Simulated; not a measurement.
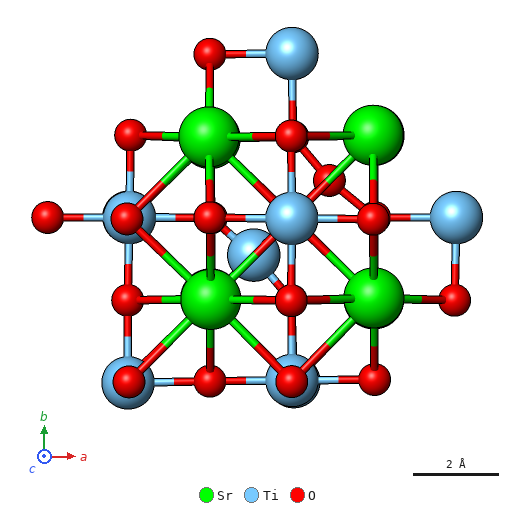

A defect cell of composition Sr8Ti8O25 (cell charge −1), before the relaxation. A ball-and-stick model of the atoms within 5.0 Å of the atom that moves most (axes of the cell of the calculation (origin shifted)), seen along the c axis.

Theory: DFT, PBEsol, PAW, plane waves.

Input
```yaml
crystal:
  lattice:
    - [7.782821, 0.000000, 0.000000]
    - [0.000000, 7.782821, 0.000000]
    - [0.000000, 0.000000, 7.782821]
  atoms:
    - { symbol: Sr, position: [0.000599, 0.002489, 0.997597] }
    - { symbol: Sr, position: [0.001555, 0.000862, 0.498133] }
    - { symbol: Sr, position: [0.999280, 0.492597, 0.999523] }
    - { symbol: Sr, position: [0.995516, 0.497792, 0.495797] }
    - { symbol: Sr, position: [0.500092, 0.002333, 0.001959] }
    - { symbol: Sr, position: [0.500120, 0.005452, 0.499136] }
    - { symbol: Sr, position: [0.500737, 0.502369, 0.997459] }
    - { symbol: Sr, position: [0.498002, 0.502776, 0.500323] }
    - { symbol: Ti, position: [0.132743, 0.136237, 0.244769], spin: 0.125 }
    - { symbol: Ti, position: [0.249226, 0.248444, 0.748755] }
    - { symbol: Ti, position: [0.249820, 0.752773, 0.248046] }
    - { symbol: Ti, position: [0.255240, 0.749215, 0.751574] }
    - { symbol: Ti, position: [0.752601, 0.251147, 0.250712] }
    - { symbol: Ti, position: [0.750820, 0.252295, 0.748157] }
    - { symbol: Ti, position: [0.748216, 0.745507, 0.252645] }
    - { symbol: Ti, position: [0.751324, 0.744648, 0.753004] }
    - { symbol: O, position: [0.247767, 0.254238, 0.000948], spin: 0.125 }
    - { symbol: O, position: [0.247921, 0.246655, 0.498490], spin: 0.125 }
    - { symbol: O, position: [0.253787, 0.749651, 0.996538] }
    - { symbol: O, position: [0.248901, 0.749230, 0.497042] }
    - { symbol: O, position: [0.748923, 0.248999, 0.002792] }
    - { symbol: O, position: [0.744839, 0.246997, 0.499537] }
    - { symbol: O, position: [0.744020, 0.752001, 0.001432] }
    - { symbol: O, position: [0.751061, 0.748424, 0.498721] }
    - { symbol: O, position: [0.003038, 0.250415, 0.247303], spin: 0.125 }
    - { symbol: O, position: [0.998341, 0.250554, 0.749584] }
    - { symbol: O, position: [0.998602, 0.750574, 0.252305] }
    - { symbol: O, position: [0.997199, 0.749947, 0.745484] }
    - { symbol: O, position: [0.502359, 0.251160, 0.248550], spin: 0.125 }
    - { symbol: O, position: [0.497746, 0.246019, 0.752901] }
    - { symbol: O, position: [0.502212, 0.755650, 0.254872] }
    - { symbol: O, position: [0.496943, 0.746055, 0.751190] }
    - { symbol: O, position: [0.247590, 0.997532, 0.251450], spin: 0.125 }
    - { symbol: O, position: [0.247381, 0.996728, 0.747843] }
    - { symbol: O, position: [0.252271, 0.498038, 0.249570], spin: 0.125 }
    - { symbol: O, position: [0.247413, 0.500618, 0.755022] }
    - { symbol: O, position: [0.747053, 0.998043, 0.255268] }
    - { symbol: O, position: [0.748356, 0.001089, 0.747118] }
    - { symbol: O, position: [0.756134, 0.503035, 0.254711] }
    - { symbol: O, position: [0.749282, 0.495896, 0.754003] }
    - { symbol: O, position: [0.364208, 0.364454, 0.250447], spin: 0.125 }
  symmetry: { detect: false }
kpoints:
  mp_grid: { grid: [1, 1, 1], shift: [0.25, 0.25, 0.25] }
hamiltonian:
  xc: pbesol
total_charge: -1
magnetization:
  spin_polarized: true
scf:
  occupations: { method: fermi_dirac, width: 0.01 }
relax:
  f_tol: 0.03
  max_steps: 80
  escape_saddle: false
  adjacent_minimum: "off"
output:
  forces: true
  eigenvalues: true
  populations: true
  charged_corrections: { epsilon: 300 }
```

Launched with:
```bash
dft run in.yaml --threads 2 --pin off --max-ram 20900MiB --runs-dir r --events-out ev --progress --plain --backend cuda --devices 0, --max-vram 18GiB
```

**Where does the relaxation end?**

Ti9 moves most: 1.24 Å roughly along [1 1 0]. Largest moves by element: Ti 1.24 Å, O 1.11 Å, Sr 0.20 Å. The lattice vectors keep their values. Some distances before and after: O29–O41 1.391 → 2.550 Å, Ti11–O41 3.151 → 2.038 Å, Ti9–O29 3.013 → 1.923 Å, Sr7–Ti9 4.475 → 3.473 Å. New near contacts form: Ti11–O41 (3.15 → 2.04 Å), Ti9–O29 (3.01 → 1.92 Å), Ti9–O35 (2.97 → 2.05 Å). Bond angles that change, for instance: O25–Ti9–O33 170.5° → 84.6°, Ti11–O35–O41 140.6° → 66.3°, O17–Ti9–O18 113.8° → 174.7°. Over 22 accepted moves (26 points after the start) the energy falls by 25.332 eV per cell of the calculation. The largest force component goes from 30 to 0.018 eV/Å. The line search rejected the trial steps at points 10, 15, 18 of the run, counted from 0. 1 step only repeated the SCF at the same geometry. The forces were under the threshold at step 19 (counted from 0), but the run went on from there. Cost: 64 s on 1 × NVIDIA H100 80GB HBM3 with 2 threads of AMD EPYC 7R13 Processor, peak memory 1.4 GiB.

The end point in the same view:

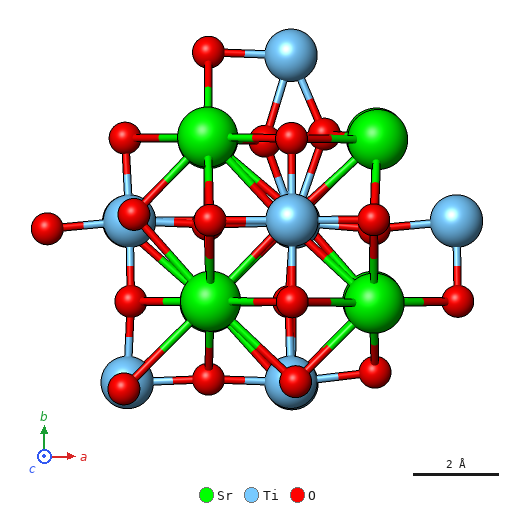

Limits of the set-up: the periodic images lie only 7.8 Å apart, so the values are limited by the cell's size; the cell is charged, on a uniform background, and energies carry no finite-size correction.
